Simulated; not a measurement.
**Molecular dynamics of CH$_{4}$Cl$_{2}$Zn (part 1 of 3)**

The run: molecular dynamics of CH$_{4}$Cl$_{2}$Zn. Method and program: UKS PBE0/def2-SVP.

It belongs to a series of runs on one base structure; here: dynamics from the highest image of the converged band. Figures and captions count atoms from 1; the log counts them from 0 in places.

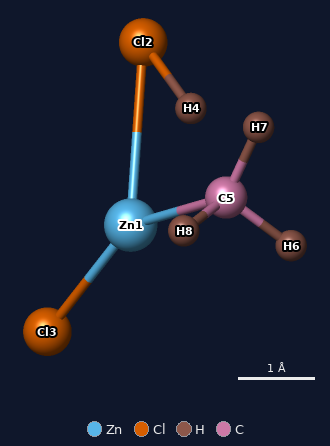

Figure 1. The structure as given in the input (ball-and-stick view, seen at a tilt; atoms are numbered from 1 in the order of the input). Sticks mark near contacts. Bond lengths as drawn: Cl–H 1.51 Å, Cl–Zn 2.12 to 2.46 Å, C–H 1.10 to 1.11 Å and C–Zn 2.06 Å.

### Input file
```yaml
crystal:
  periodic: [false, false, false]
  atoms:
    - { symbol: Zn, position_ang: [-0.772792, 0.110246, -0.891909] }
    - { symbol: Cl, position_ang: [-0.333962, -2.271346, -0.446164] }
    - { symbol: Cl, position_ang: [-2.050529, 0.954686, -2.353165] }
    - { symbol: H, position_ang: [0.217284, -1.032891, 0.219066] }
    - { symbol: C, position_ang: [0.552321, 0.422023, 0.654349] }
    - { symbol: H, position_ang: [-0.05383, 1.000451, 1.370119] }
    - { symbol: H, position_ang: [1.152587, -0.271304, 1.272213] }
    - { symbol: H, position_ang: [1.288921, 1.088033, 0.175592] }
magnetization:
  spin_polarized: true
basis:
  gaussian: { orbitals: def2-SVP }
hamiltonian:
  xc: pbe0
md:
  timestep: 0.5
  n_steps: 200
  ensemble: nve
  temperature: 100.0
  initial_velocities: maxwell_boltzmann
  seed: 6211
```

Machine: 4 threads of Arm Neoverse N1, 16 GiB of memory available, shared host.

Launched with:
```bash
dft run input.yaml --threads 4 --pin off --max-ram 5120MiB --backend cpu --events-out ev --progress --plain --runs-dir out
```

### What the program printed
```
Engine: dft, aarch64-unknown-linux-gnu
Functional definition: PBE0
  parameter a = 0.25
  parameter kappa = 0.804
  parameter beta = 0.06672455060314922
  exchange = (1 - a)*pbe_x(kappa = kappa, mu = beta*pi^2/3) + a*exact_x
  correlation = pbe_c(beta = beta)
1043 factors; integrals over basis functions are off by at most 2.1e-4 eV
mean field evaluation 1: about -74531.1402 eV, gradient 3.6e1 eV
mean field evaluation 2: about -74527.9415 eV, gradient 4.5e1 eV
mean field evaluation 4: about -74536.5529 eV, gradient 1.1e0 eV
mean field evaluation 8: about -74536.6337 eV, gradient 5.8e-2 eV
mean field -74536.63373129 eV, -2739.1707668799 hartree, gradient 8.5e-5 eV, S^2 0.000000; 0 other end points of the search recorded, 0 dependent functions left out
the calculation of the forces begins
reference -74536.63376298 eV, -2739.1707680447 hartree; 37, 37 occupied and 64, 64 virtual orbitals, 1043 factors
md step     0: t =     0.00 fs  T =   100.0 K  F+E_penalty+E_count = -74536.63373129 eV  E_kin = 0.077556 eV  conserved = -74536.55617529 eV  (27 SCF iters)
these checks for a lower state are left out or cut short: starts, cluster_reference, orbital_swaps, neighbouring_geometries, increment
1043 factors; integrals over basis functions are off by at most 2.1e-4 eV
mean field evaluation 16: about -74536.5558 eV, gradient 3.3e-1 eV
mean field -74536.63251407 eV, -2739.1707221481 hartree, gradient 1.7e-5 eV, S^2 0.000000; 0 other end points of the search recorded, 0 dependent functions left out
the calculation of the forces begins
reference -74536.63254577 eV, -2739.1707233131 hartree; 37, 37 occupied and 64, 64 virtual orbitals, 1043 factors
md step     1: t =     0.50 fs  T =    98.5 K  F+E_penalty+E_count = -74536.63251407 eV  E_kin = 0.076358 eV  conserved = -74536.55615605 eV  (25 SCF iters)
[... from here on the SCF iterations and repeated set-up lines of each step are left out, up to the last step ...]
md step     2: t =     1.00 fs  T =    94.3 K  F+E_penalty+E_count = -74536.62923761 eV  E_kin = 0.073146 eV  conserved = -74536.55609140 eV  (26 SCF iters)
md step     3: t =     1.50 fs  T =    88.9 K  F+E_penalty+E_count = -74536.62492969 eV  E_kin = 0.068927 eV  conserved = -74536.55600235 eV  (25 SCF iters)
md step     4: t =     2.00 fs  T =    83.9 K  F+E_penalty+E_count = -74536.62098433 eV  E_kin = 0.065061 eV  conserved = -74536.55592321 eV  (25 SCF iters)
md step     5: t =     2.50 fs  T =    80.9 K  F+E_penalty+E_count = -74536.61863068 eV  E_kin = 0.062743 eV  conserved = -74536.55588719 eV  (24 SCF iters)
md step     6: t =     3.00 fs  T =    80.6 K  F+E_penalty+E_count = -74536.61842723 eV  E_kin = 0.062518 eV  conserved = -74536.55590909 eV  (26 SCF iters)
md step     7: t =     3.50 fs  T =    82.6 K  F+E_penalty+E_count = -74536.62003333 eV  E_kin = 0.064055 eV  conserved = -74536.55597843 eV  (25 SCF iters)
md step     8: t =     4.00 fs  T =    85.5 K  F+E_penalty+E_count = -74536.62237408 eV  E_kin = 0.066310 eV  conserved = -74536.55606406 eV  (25 SCF iters)
md step     9: t =     4.50 fs  T =    87.7 K  F+E_penalty+E_count = -74536.62411345 eV  E_kin = 0.067983 eV  conserved = -74536.55613070 eV  (26 SCF iters)
md step    10: t =     5.00 fs  T =    87.7 K  F+E_penalty+E_count = -74536.62419536 eV  E_kin = 0.068040 eV  conserved = -74536.55615490 eV  (25 SCF iters)
md step    11: t =     5.50 fs  T =    85.2 K  F+E_penalty+E_count = -74536.62221505 eV  E_kin = 0.066083 eV  conserved = -74536.55613180 eV  (25 SCF iters)
md step    12: t =     6.00 fs  T =    80.5 K  F+E_penalty+E_count = -74536.61850651 eV  E_kin = 0.062433 eV  conserved = -74536.55607309 eV  (25 SCF iters)
md step    13: t =     6.50 fs  T =    74.7 K  F+E_penalty+E_count = -74536.61396943 eV  E_kin = 0.057970 eV  conserved = -74536.55599979 eV  (25 SCF iters)
md step    14: t =     7.00 fs  T =    69.4 K  F+E_penalty+E_count = -74536.60974423 eV  E_kin = 0.053810 eV  conserved = -74536.55593430 eV  (25 SCF iters)
md step    15: t =     7.50 fs  T =    65.7 K  F+E_penalty+E_count = -74536.60685804 eV  E_kin = 0.050963 eV  conserved = -74536.55589457 eV  (25 SCF iters)
md step    16: t =     8.00 fs  T =    64.5 K  F+E_penalty+E_count = -74536.60593673 eV  E_kin = 0.050046 eV  conserved = -74536.55589077 eV  (26 SCF iters)
md step    17: t =     8.50 fs  T =    65.9 K  F+E_penalty+E_count = -74536.60704041 eV  E_kin = 0.051117 eV  conserved = -74536.55592389 eV  (26 SCF iters)
md step    18: t =     9.00 fs  T =    69.2 K  F+E_penalty+E_count = -74536.60964722 eV  E_kin = 0.053662 eV  conserved = -74536.55598557 eV  (24 SCF iters)
md step    19: t =     9.50 fs  T =    73.1 K  F+E_penalty+E_count = -74536.61278745 eV  E_kin = 0.056728 eV  conserved = -74536.55605971 eV  (26 SCF iters)
md step    20: t =    10.00 fs  T =    76.3 K  F+E_penalty+E_count = -74536.61530591 eV  E_kin = 0.059182 eV  conserved = -74536.55612441 eV  (25 SCF iters)
md step    21: t =    10.50 fs  T =    77.4 K  F+E_penalty+E_count = -74536.61620735 eV  E_kin = 0.060049 eV  conserved = -74536.55615792 eV  (28 SCF iters)
md step    22: t =    11.00 fs  T =    75.9 K  F+E_penalty+E_count = -74536.61499821 eV  E_kin = 0.058853 eV  conserved = -74536.55614521 eV  (25 SCF iters)
md step    23: t =    11.50 fs  T =    72.0 K  F+E_penalty+E_count = -74536.61191120 eV  E_kin = 0.055825 eV  conserved = -74536.55608619 eV  (25 SCF iters)
md step    24: t =    12.00 fs  T =    66.9 K  F+E_penalty+E_count = -74536.60789336 eV  E_kin = 0.051893 eV  conserved = -74536.55599999 eV  (26 SCF iters)
md step    25: t =    12.50 fs  T =    62.4 K  F+E_penalty+E_count = -74536.60430154 eV  E_kin = 0.048382 eV  conserved = -74536.55592004 eV  (25 SCF iters)
md step    26: t =    13.00 fs  T =    60.0 K  F+E_penalty+E_count = -74536.60238130 eV  E_kin = 0.046501 eV  conserved = -74536.55588070 eV  (26 SCF iters)
md step    27: t =    13.50 fs  T =    60.4 K  F+E_penalty+E_count = -74536.60274107 eV  E_kin = 0.046841 eV  conserved = -74536.55590001 eV  (25 SCF iters)
md step    28: t =    14.00 fs  T =    63.3 K  F+E_penalty+E_count = -74536.60507997 eV  E_kin = 0.049110 eV  conserved = -74536.55596959 eV  (25 SCF iters)
md step    29: t =    14.50 fs  T =    67.4 K  F+E_penalty+E_count = -74536.60831584 eV  E_kin = 0.052257 eV  conserved = -74536.55605904 eV  (25 SCF iters)
md step    30: t =    15.00 fs  T =    70.8 K  F+E_penalty+E_count = -74536.61104716 eV  E_kin = 0.054915 eV  conserved = -74536.55613205 eV  (25 SCF iters)
md step    31: t =    15.50 fs  T =    72.1 K  F+E_penalty+E_count = -74536.61211394 eV  E_kin = 0.055951 eV  conserved = -74536.55616305 eV  (25 SCF iters)
md step    32: t =    16.00 fs  T =    70.7 K  F+E_penalty+E_count = -74536.61100408 eV  E_kin = 0.054859 eV  conserved = -74536.55614466 eV  (25 SCF iters)
md step    33: t =    16.50 fs  T =    66.9 K  F+E_penalty+E_count = -74536.60797255 eV  E_kin = 0.051885 eV  conserved = -74536.55608805 eV  (25 SCF iters)
md step    34: t =    17.00 fs  T =    61.7 K  F+E_penalty+E_count = -74536.60388049 eV  E_kin = 0.047866 eV  conserved = -74536.55601432 eV  (25 SCF iters)
md step    35: t =    17.50 fs  T =    56.6 K  F+E_penalty+E_count = -74536.59986848 eV  E_kin = 0.043922 eV  conserved = -74536.55594695 eV  (25 SCF iters)
md step    36: t =    18.00 fs  T =    53.0 K  F+E_penalty+E_count = -74536.59699160 eV  E_kin = 0.041087 eV  conserved = -74536.55590424 eV  (25 SCF iters)
md step    37: t =    18.50 fs  T =    51.6 K  F+E_penalty+E_count = -74536.59592348 eV  E_kin = 0.040027 eV  conserved = -74536.55589660 eV  (26 SCF iters)
md step    38: t =    19.00 fs  T =    52.7 K  F+E_penalty+E_count = -74536.59678636 eV  E_kin = 0.040861 eV  conserved = -74536.55592520 eV  (25 SCF iters)
md step    39: t =    19.50 fs  T =    55.6 K  F+E_penalty+E_count = -74536.59913056 eV  E_kin = 0.043148 eV  conserved = -74536.55598226 eV  (24 SCF iters)
md step    40: t =    20.00 fs  T =    59.3 K  F+E_penalty+E_count = -74536.60205965 eV  E_kin = 0.046007 eV  conserved = -74536.55605242 eV  (25 SCF iters)
md step    41: t =    20.50 fs  T =    62.4 K  F+E_penalty+E_count = -74536.60447769 eV  E_kin = 0.048362 eV  conserved = -74536.55611533 eV  (25 SCF iters)
md step    42: t =    21.00 fs  T =    63.5 K  F+E_penalty+E_count = -74536.60541322 eV  E_kin = 0.049263 eV  conserved = -74536.55615015 eV  (25 SCF iters)
md step    43: t =    21.50 fs  T =    62.2 K  F+E_penalty+E_count = -74536.60434573 eV  E_kin = 0.048204 eV  conserved = -74536.55614200 eV  (26 SCF iters)
md step    44: t =    22.00 fs  T =    58.5 K  F+E_penalty+E_count = -74536.60143107 eV  E_kin = 0.045342 eV  conserved = -74536.55608922 eV  (28 SCF iters)
md step    45: t =    22.50 fs  T =    53.5 K  F+E_penalty+E_count = -74536.59751609 eV  E_kin = 0.041508 eV  conserved = -74536.55600774 eV  (26 SCF iters)
md step    46: t =    23.00 fs  T =    48.9 K  F+E_penalty+E_count = -74536.59388170 eV  E_kin = 0.037954 eV  conserved = -74536.55592815 eV  (25 SCF iters)
md step    47: t =    23.50 fs  T =    46.3 K  F+E_penalty+E_count = -74536.59176690 eV  E_kin = 0.035883 eV  conserved = -74536.55588372 eV  (25 SCF iters)
md step    48: t =    24.00 fs  T =    46.4 K  F+E_penalty+E_count = -74536.59185923 eV  E_kin = 0.035965 eV  conserved = -74536.55589416 eV  (25 SCF iters)
md step    49: t =    24.50 fs  T =    49.0 K  F+E_penalty+E_count = -74536.59399574 eV  E_kin = 0.038041 eV  conserved = -74536.55595483 eV  (25 SCF iters)
md step    50: t =    25.00 fs  T =    53.1 K  F+E_penalty+E_count = -74536.59723398 eV  E_kin = 0.041195 eV  conserved = -74536.55603899 eV  (24 SCF iters)
md step    51: t =    25.50 fs  T =    56.9 K  F+E_penalty+E_count = -74536.60025940 eV  E_kin = 0.044148 eV  conserved = -74536.55611172 eV  (24 SCF iters)
md step    52: t =    26.00 fs  T =    59.0 K  F+E_penalty+E_count = -74536.60192211 eV  E_kin = 0.045776 eV  conserved = -74536.55614624 eV  (26 SCF iters)
md step    53: t =    26.50 fs  T =    58.7 K  F+E_penalty+E_count = -74536.60165589 eV  E_kin = 0.045522 eV  conserved = -74536.55613361 eV  (25 SCF iters)
md step    54: t =    27.00 fs  T =    56.1 K  F+E_penalty+E_count = -74536.59962751 eV  E_kin = 0.043545 eV  conserved = -74536.55608264 eV  (25 SCF iters)
md step    55: t =    27.50 fs  T =    52.3 K  F+E_penalty+E_count = -74536.59660995 eV  E_kin = 0.040597 eV  conserved = -74536.55601325 eV  (25 SCF iters)
md step    56: t =    28.00 fs  T =    48.6 K  F+E_penalty+E_count = -74536.59367718 eV  E_kin = 0.037729 eV  conserved = -74536.55594793 eV  (26 SCF iters)
md step    57: t =    28.50 fs  T =    46.3 K  F+E_penalty+E_count = -74536.59185083 eV  E_kin = 0.035946 eV  conserved = -74536.55590525 eV  (25 SCF iters)
md step    58: t =    29.00 fs  T =    46.3 K  F+E_penalty+E_count = -74536.59180473 eV  E_kin = 0.035909 eV  conserved = -74536.55589569 eV  (26 SCF iters)
md step    59: t =    29.50 fs  T =    48.7 K  F+E_penalty+E_count = -74536.59369173 eV  E_kin = 0.037771 eV  conserved = -74536.55592111 eV  (26 SCF iters)
md step    60: t =    30.00 fs  T =    53.0 K  F+E_penalty+E_count = -74536.59711284 eV  E_kin = 0.041138 eV  conserved = -74536.55597451 eV  (24 SCF iters)
md step    61: t =    30.50 fs  T =    58.3 K  F+E_penalty+E_count = -74536.60122668 eV  E_kin = 0.045184 eV  conserved = -74536.55604250 eV  (25 SCF iters)
md step    62: t =    31.00 fs  T =    63.0 K  F+E_penalty+E_count = -74536.60497236 eV  E_kin = 0.048866 eV  conserved = -74536.55610603 eV  (27 SCF iters)
md step    63: t =    31.50 fs  T =    66.0 K  F+E_penalty+E_count = -74536.60737086 eV  E_kin = 0.051226 eV  conserved = -74536.55614522 eV  (26 SCF iters)
md step    64: t =    32.00 fs  T =    66.7 K  F+E_penalty+E_count = -74536.60783736 eV  E_kin = 0.051693 eV  conserved = -74536.55614486 eV  (26 SCF iters)
md step    65: t =    32.50 fs  T =    64.9 K  F+E_penalty+E_count = -74536.60641348 eV  E_kin = 0.050312 eV  conserved = -74536.55610106 eV  (26 SCF iters)
md step    66: t =    33.00 fs  T =    61.6 K  F+E_penalty+E_count = -74536.60381488 eV  E_kin = 0.047788 eV  conserved = -74536.55602656 eV  (26 SCF iters)
md step    67: t =    33.50 fs  T =    58.4 K  F+E_penalty+E_count = -74536.60122281 eV  E_kin = 0.045274 eV  conserved = -74536.55594916 eV  (29 SCF iters)
md step    68: t =    34.00 fs  T =    56.7 K  F+E_penalty+E_count = -74536.59984861 eV  E_kin = 0.043947 eV  conserved = -74536.55590164 eV  (25 SCF iters)
md step    69: t =    34.50 fs  T =    57.4 K  F+E_penalty+E_count = -74536.60043021 eV  E_kin = 0.044524 eV  conserved = -74536.55590604 eV  (25 SCF iters)
md step    70: t =    35.00 fs  T =    60.5 K  F+E_penalty+E_count = -74536.60289722 eV  E_kin = 0.046936 eV  conserved = -74536.55596158 eV  (26 SCF iters)
md step    71: t =    35.50 fs  T =    64.9 K  F+E_penalty+E_count = -74536.60638461 eV  E_kin = 0.050340 eV  conserved = -74536.55604443 eV  (26 SCF iters)
md step    72: t =    36.00 fs  T =    69.0 K  F+E_penalty+E_count = -74536.60959714 eV  E_kin = 0.053477 eV  conserved = -74536.55612017 eV  (26 SCF iters)
md step    73: t =    36.50 fs  T =    71.1 K  F+E_penalty+E_count = -74536.61134028 eV  E_kin = 0.055181 eV  conserved = -74536.55615977 eV  (27 SCF iters)
md step    74: t =    37.00 fs  T =    70.7 K  F+E_penalty+E_count = -74536.61096911 eV  E_kin = 0.054817 eV  conserved = -74536.55615175 eV  (27 SCF iters)
md step    75: t =    37.50 fs  T =    67.7 K  F+E_penalty+E_count = -74536.60857715 eV  E_kin = 0.052474 eV  conserved = -74536.55610298 eV  (27 SCF iters)
md step    76: t =    38.00 fs  T =    63.0 K  F+E_penalty+E_count = -74536.60489851 eV  E_kin = 0.048865 eV  conserved = -74536.55603314 eV  (27 SCF iters)
md step    77: t =    38.50 fs  T =    58.1 K  F+E_penalty+E_count = -74536.60101010 eV  E_kin = 0.045045 eV  conserved = -74536.55596523 eV  (26 SCF iters)
md step    78: t =    39.00 fs  T =    54.2 K  F+E_penalty+E_count = -74536.59797135 eV  E_kin = 0.042053 eV  conserved = -74536.55591841 eV  (26 SCF iters)
md step    79: t =    39.50 fs  T =    52.4 K  F+E_penalty+E_count = -74536.59651826 eV  E_kin = 0.040614 eV  conserved = -74536.55590386 eV  (26 SCF iters)
md step    80: t =    40.00 fs  T =    52.8 K  F+E_penalty+E_count = -74536.59688216 eV  E_kin = 0.040959 eV  conserved = -74536.55592338 eV  (26 SCF iters)
md step    81: t =    40.50 fs  T =    55.2 K  F+E_penalty+E_count = -74536.59875769 eV  E_kin = 0.042788 eV  conserved = -74536.55597017 eV  (26 SCF iters)
md step    82: t =    41.00 fs  T =    58.5 K  F+E_penalty+E_count = -74536.60141069 eV  E_kin = 0.045380 eV  conserved = -74536.55603056 eV  (27 SCF iters)
md step    83: t =    41.50 fs  T =    61.6 K  F+E_penalty+E_count = -74536.60389800 eV  E_kin = 0.047812 eV  conserved = -74536.55608644 eV  (26 SCF iters)
md step    84: t =    42.00 fs  T =    63.5 K  F+E_penalty+E_count = -74536.60535693 eV  E_kin = 0.049238 eV  conserved = -74536.55611895 eV  (27 SCF iters)
md step    85: t =    42.50 fs  T =    63.4 K  F+E_penalty+E_count = -74536.60530253 eV  E_kin = 0.049189 eV  conserved = -74536.55611369 eV  (28 SCF iters)
md step    86: t =    43.00 fs  T =    61.6 K  F+E_penalty+E_count = -74536.60384726 eV  E_kin = 0.047780 eV  conserved = -74536.55606704 eV  (28 SCF iters)
md step    87: t =    43.50 fs  T =    59.0 K  F+E_penalty+E_count = -74536.60174654 eV  E_kin = 0.045756 eV  conserved = -74536.55599082 eV  (27 SCF iters)
md step    88: t =    44.00 fs  T =    57.1 K  F+E_penalty+E_count = -74536.60020437 eV  E_kin = 0.044293 eV  conserved = -74536.55591110 eV  (27 SCF iters)
```

Time and hardware: the PBE0/def2-SVP dynamics run behind this (8 atoms in its input) took 14 min (wall time) on 4 threads of Arm Neoverse N1. The machine was shared, so the time is rough. The program was a development build.
